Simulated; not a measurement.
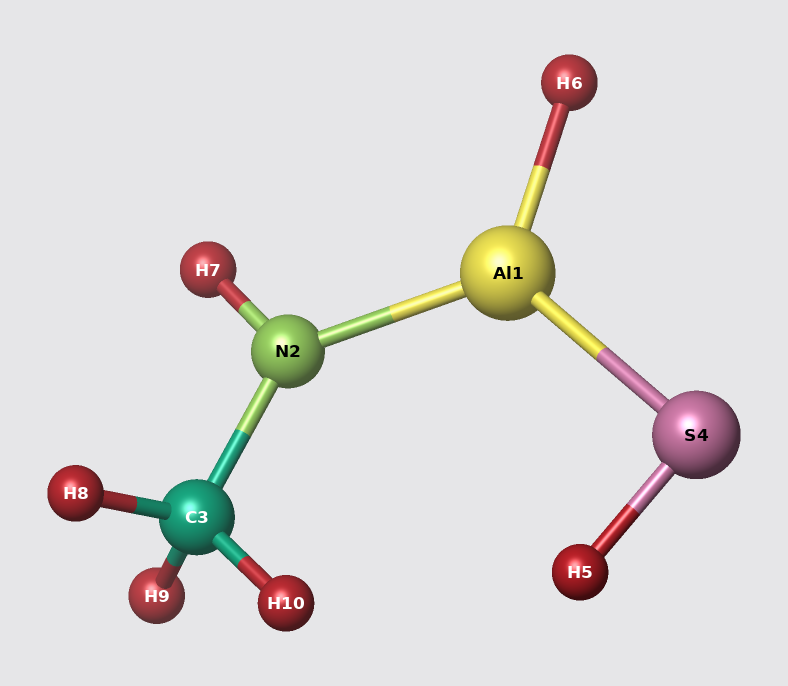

The atoms are numbered. The geometry was computed by an optimisation with PBE0-D4/def2-TZVP.

Give these bond angles: N2–Al1–S4, N2–Al1–H6, S4–Al1–H6, Al1–N2–C3, Al1–N2–H7, C3–N2–H7, N2–C3–H8, N2–C3–H10, Al1–S4–H5.

```csv
angle,degrees
N2–Al1–S4,121.3
N2–Al1–H6,119.4
S4–Al1–H6,119.3
Al1–N2–C3,131.3
Al1–N2–H7,117.0
C3–N2–H7,111.7
N2–C3–H8,112.3
N2–C3–H10,110.3
Al1–S4–H5,94.3
```

Time and hardware: the PBE0-D4/def2-TZVP run behind this (10 atoms in its input) needed 58 s of wall time on 4 threads of Arm Neoverse V1. The host was shared, and the program was a development build.
